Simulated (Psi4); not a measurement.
## Run report: Si$_{2}$H$_{5}$OF, single-point calculation

Si$_{2}$H$_{5}$OF, computed with M06-2X/def2-SVP, RKS (Psi4 1.11).

A bond length was changed on purpose from its optimised value.

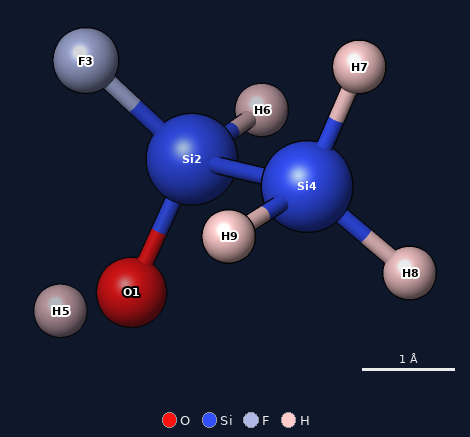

Figure 1. The structure as given in the input (ball-and-stick view, seen at a tilt; atoms are numbered from 1 in the order of the input). Sticks are drawn by distance; a stretched bond gets none, so the picture shows separate pieces.

## Input (fh5osi2.py)
```python
import psi4

psi4.set_memory(1600000000)
psi4.set_num_threads(1)
psi4.core.set_output_file('psi4.out', False)

m = psi4.geometry("""
0 1
O      0.133913    -0.294952     1.308169
Si    -0.305087     0.155248    -0.202231
F     -1.249187     1.449648    -0.140531
Si     1.661413     0.686948    -1.351631
H     -1.050500    -1.005600     2.343000
H     -1.138187    -0.899552    -0.840531
H      1.325113     1.176448    -2.715131
H      2.508113    -0.529352    -1.473831
H      2.414213     1.741448    -0.623731
symmetry c1
""")

psi4.set_options({
    'reference': 'rks',
    'puream': True,
    'scf_type': 'pk',
    'dft_radial_points': 99,
    'dft_spherical_points': 590,
})

e_tot = psi4.energy("m06-2x/def2-SVP")
print(f'm06-2x/def2-SVP energy: {e_tot:.10f} Eh')
for k, v in sorted(psi4.core.scalar_variables().items()):
    print(f'{k:45s} {v:18.10f}')
```

Run as:
```bash
python fh5osi2.py
```

## What the program printed
```
=> Loading Basis Set <=

    Name: DEF2-SVP
    Role: ORBITAL
    Keyword: BASIS

         ---------------------------------------------------------
                                   SCF
                              RKS Reference
                        1 Threads,   1525 MiB Core
         ---------------------------------------------------------

  ==> Geometry <==

    Molecular point group: c1
    Full point group: C1

    Geometry (in Angstrom), charge = 0, multiplicity = 1:

       Center              X                  Y                   Z               Mass
    ------------   -----------------  -----------------  -----------------  -----------------
         O           -0.079093588684    -0.783276867361     1.605651285977    15.994914619570
         SI          -0.518093588684    -0.333076867361     0.095251285977    27.976926534650
         F           -1.462193588684     0.961323132639     0.156951285977    18.998403162730
         SI           1.448406411316     0.198623132639    -1.054148714023    27.976926534650
         H           -1.263506588684    -1.493924867361     2.640482285977     1.007825032230
         H           -1.351193588684    -1.387876867361    -0.543048714023     1.007825032230
         H            1.112106411316     0.688123132639    -2.417648714023     1.007825032230
         H            2.295106411316    -1.017676867361    -1.176348714023     1.007825032230
         H            2.201206411316     1.253123132639    -0.326248714023     1.007825032230

  Running in c1 symmetry.

  Rotational constants: A =      0.20793  B =      0.09328  C =      0.07171 [cm^-1]
  Rotational constants: A =   6233.55008  B =   2796.42858  C =   2149.71510 [MHz]
  Nuclear repulsion =  224.606614689280860

  Charge       = 0
  Multiplicity = 1
  Electrons    = 50
  Nalpha       = 25
  Nbeta        = 25

  ==> Algorithm <==

  SCF Algorithm Type is PK.
  DIIS enabled.
  MOM disabled.
  Fractional occupation disabled.
  Guess Type is SAD.
  Energy threshold   = 1.00e-06
  Density threshold  = 1.00e-06
  Integral threshold = 1.00e-12

  ==> Primary Basis <==

  Basis Set: DEF2-SVP
    Blend: DEF2-SVP
    Number of shells: 43
    Number of basis functions: 89
    Number of Cartesian functions: 93
    Spherical Harmonics?: true
    Max angular momentum: 2

  ==> DFT Potential <==

   => LibXC <=

    Version 7.1.2

   => Composite Functional: M06-2X <=

    Deriv               =              1
    GGA                 =           TRUE
    Meta                =           TRUE

    Exchange Hybrid     =           TRUE
    MP2 Hybrid          =          FALSE

   => Exchange Functionals <=

    1.0000   XC_HYB_MGGA_X_M06_2X

   => Exact (HF) Exchange <=

    0.5400               HF

   => Correlation Functionals <=

    1.0000   XC_MGGA_C_M06_2X

   => LibXC Density Thresholds  <==

    XC_MGGA_C_M06_2X:  1.00E-12
    XC_HYB_MGGA_X_M06_2X:  1.00E-15

   => Molecular Quadrature <=

    Radial Scheme          =       TREUTLER
    Pruning Scheme         =           NONE
    Nuclear Scheme         =       TREUTLER

    Blocking Scheme        =         OCTREE
    BS radius alpha        =              1
    Pruning alpha          =              1
    Radial Points          =             99
    Spherical Points       =            590
    Total Points           =         499772
    Total Blocks           =           3575
    Max Points             =            256
    Max Functions          =             87
    Weights Tolerance      =       1.00E-15

  ==> Integral Setup <==

  Using in-core PK algorithm.
   Calculation information:
      Number of atoms:                   9
      Number of AO shells:              43
      Number of primitives:             85
      Number of atomic orbitals:        93
      Number of basis functions:        89

      Integral cutoff                 1.00e-12
      Number of threads:                 1

  Performing in-core PK
  Using 16044030 doubles for integral storage.
  We computed 375501 shell quartets total.
  Whereas there are 447931 unique shell quartets.

  ==> DiskJK: Disk-Based J/K Matrices <==

    J tasked:                  Yes
    K tasked:                  Yes
    wK tasked:                  No
    Memory [MiB]:              478
    Schwarz Cutoff:          1E-12

  Cached 25.0% of DFT collocation blocks in 0.553 [GiB].

  Minimum eigenvalue in the overlap matrix is 6.3355316530E-03.
  Reciprocal condition number of the overlap matrix is 1.4593155868E-03.
    Using symmetric orthogonalization.

  ==> Pre-Iterations <==

  SCF Guess: Superposition of Atomic Densities via on-the-fly atomic UHF (no occupation information).

   -------------------------
    Irrep   Nso     Nmo
   -------------------------
     A         89      89
   -------------------------
    Total      89      89
   -------------------------

  ==> Iterations <==

                        Total Energy        Delta E     RMS |[F,P]|

   @RKS iter SAD:  -755.71452765281299   -7.55715e+02   0.00000e+00
   @RKS iter   1:  -756.33236014903650   -6.17832e-01   7.49963e-03 DIIS/ADIIS
   @RKS iter   2:  -755.86268056218773    4.69680e-01   1.34452e-02 DIIS/ADIIS
   @RKS iter   3:  -756.56430772584076   -7.01627e-01   1.37155e-03 DIIS/ADIIS
   @RKS iter   4:  -756.56837086675841   -4.06314e-03   9.01270e-04 DIIS/ADIIS
   @RKS iter   5:  -756.57054782865839   -2.17696e-03   2.07818e-04 DIIS/ADIIS
   @RKS iter   6:  -756.57069617877301   -1.48350e-04   6.66540e-05 DIIS
   @RKS iter   7:  -756.57071428879783   -1.81100e-05   1.01740e-05 DIIS
   @RKS iter   8:  -756.57071474992256   -4.61125e-07   1.95676e-06 DIIS
   @RKS iter   9:  -756.57071477312093   -2.31984e-08   4.24325e-07 DIIS
  Energy and wave function converged.

  ==> Post-Iterations <==

   Electrons on quadrature grid:
      Ntotal   =   50.0000004677 ; deviation = 4.677e-07

    Orbital Energies [Eh]
    ---------------------

    Doubly Occupied:

       1A    -67.059152     2A    -67.007985     3A    -25.225901
       4A    -19.662303     5A     -5.594227     6A     -5.553891
       7A     -3.908156     8A     -3.906647     9A     -3.905409
      10A     -3.865830    11A     -3.865513    12A     -3.865438
      13A     -1.290513    14A     -1.050383    15A     -0.642400
      16A     -0.598729    17A     -0.531779    18A     -0.524262
      19A     -0.511199    20A     -0.454640    21A     -0.420388
      22A     -0.411445    23A     -0.409669    24A     -0.394763
      25A     -0.336077

    Virtual:

      26A     -0.111765    27A      0.044243    28A      0.055985
      29A      0.094347    30A      0.122642    31A      0.135672
      32A      0.157847    33A      0.172763    34A      0.245321
      35A      0.307163    36A      0.338260    37A      0.353921
      38A      0.362506    39A      0.423786    40A      0.461945
      41A      0.477026    42A      0.489563    43A      0.498585
      44A      0.523898    45A      0.552194    46A      0.570465
      47A      0.581735    48A      0.614694    49A      0.639453
      50A      0.662935    51A      0.735453    52A      0.865026
      53A      0.933564    54A      0.978549    55A      0.991848
      56A      1.033887    57A      1.077498    58A      1.090139
      59A      1.107116    60A      1.261142    61A      1.349724
      62A      1.378614    63A      1.390527    64A      1.419533
      65A      1.429191    66A      1.461736    67A      1.545455
      68A      1.550260    69A      1.632166    70A      1.652762
      71A      1.698338    72A      1.753461    73A      1.759838
      74A      1.815101    75A      1.834888    76A      1.978851
      77A      2.104719    78A      2.170630    79A      2.180976
      80A      2.709795    81A      2.749905    82A      2.801339
      83A      2.833530    84A      3.144381    85A      3.172999
      86A      3.231965    87A      3.257096    88A      3.285387
      89A      3.636435

    Final Occupation by Irrep:
              A
    DOCC [    25 ]
    NA   [    25 ]
    NB   [    25 ]

  @RKS Final Energy:  -756.57071477312093

   => Energetics <=

    Nuclear Repulsion Energy =            224.6066146892808604
    One-Electron Energy =               -1496.0556060950771098
    Two-Electron Energy =                 544.6861777815911410
    DFT Exchange-Correlation Energy =     -29.8079011489158106
    Empirical Dispersion Energy =           0.0000000000000000
    VV10 Nonlocal Energy =                  0.0000000000000000
    Total Energy =                       -756.5707147731209261

Computation Completed

Properties will be evaluated at   0.000000,   0.000000,   0.000000 [a0]

Properties computed using the SCF density matrix

 Multipole Moments:

 ------------------------------------------------------------------------------------
     Multipole            Electronic (a.u.)      Nuclear  (a.u.)        Total (a.u.)
 ------------------------------------------------------------------------------------

 L = 1.  Multiply by 2.5417464519 to convert [e a0] to [Debye]
 Dipole X            :         -4.4779542            4.2057888           -0.2721655
 Dipole Y            :          2.1013304           -2.7493462           -0.6480158
 Dipole Z            :          2.0956138           -1.8700819            0.2255320
 Magnitude           :                                                    0.7381485

 ------------------------------------------------------------------------------------

	total time  =         28 seconds =       0.47 minutes
```

## Standard output
```
m06-2x/def2-SVP energy: -756.5707147731 Eh
CURRENT ENERGY                                   -756.5707147731
CURRENT REFERENCE ENERGY                         -756.5707147731
DD SOLVATION ENERGY                                 0.0000000000
DFT FUNCTIONAL TOTAL ENERGY                      -756.5707147731
DFT TOTAL ENERGY                                 -756.5707147731
DFT VV10 ENERGY                                     0.0000000000
DFT XC ENERGY                                     -29.8079011489
GRID ELECTRONS ALPHA                               25.0000002339
GRID ELECTRONS BETA                                25.0000002339
GRID ELECTRONS TOTAL                               50.0000004677
NUCLEAR REPULSION ENERGY                          224.6066146893
ONE-ELECTRON ENERGY                             -1496.0556060951
PCM POLARIZATION ENERGY                             0.0000000000
PE ENERGY                                           0.0000000000
SCF ITERATION ENERGY                             -756.5707147731
SCF ITERATIONS                                      9.0000000000
SCF TOTAL ENERGY                                 -756.5707147731
TWO-ELECTRON ENERGY                               544.6861777816
XC GRID RADIAL POINTS                              99.0000000000
XC GRID SPHERICAL POINTS                          590.0000000000
XC GRID TOTAL POINTS                           499772.0000000000
```

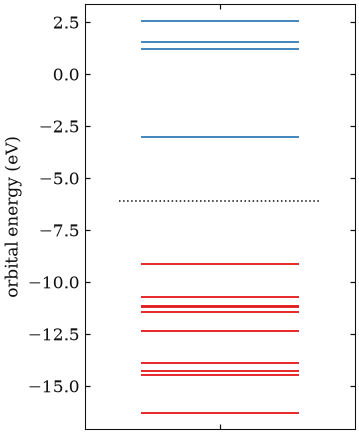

Figure 2. Orbital energies near the frontier; the dotted line parts filled from empty levels, and levels within 0.02 eV of each other stand side by side. Highest filled −9.15 eV, lowest empty −3.04 eV, 6.11 eV apart.

## Results in brief

```csv
quantity,value
outcome,converged
total energy,−756.570715 hartree
basis functions,89
HOMO,−9.15 eV
LUMO,−3.04 eV
dipole moment,1.88 D
hardware,"1 thread of AMD EPYC (Zen 3), 24 GiB of memory available, shared host"
wall time,30 s
peak memory,0.93 GiB
```
